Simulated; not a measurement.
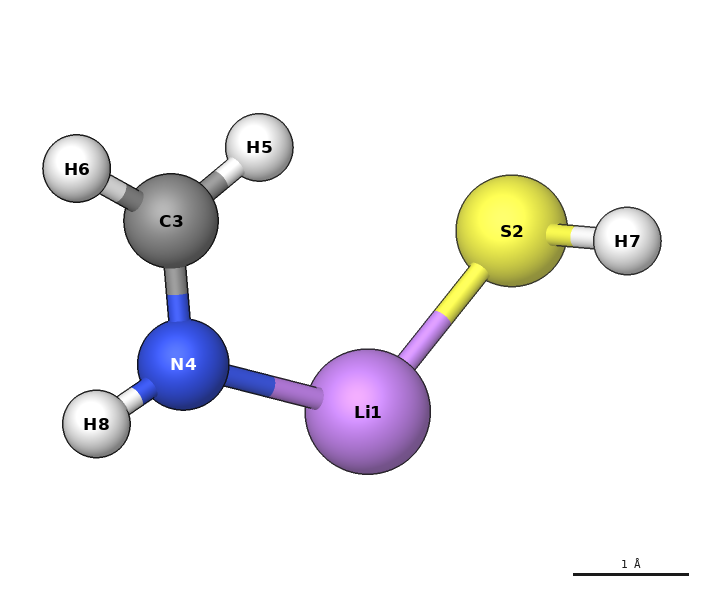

Numbered structure. The geometry was computed by an optimisation with PBE0-D4/def2-TZVP. No frequency run is at hand to confirm it as a minimum.

Which atoms are bonded, and how long are the bonds?

```
  bond  length (Å)
Li1–S2       2.195
Li1–N4       1.981
 S2–H7       1.343
 C3–N4       1.268
 C3–H5       1.093
 C3–H6       1.093
 N4–H8       1.017
```

Time and hardware: a run of the PBE0-D4/def2-TZVP calculation behind this (8 atoms in its input) needed 81 s (wall time) on 2 threads of Arm Neoverse V2. The host was shared with other jobs. The program was a development build.
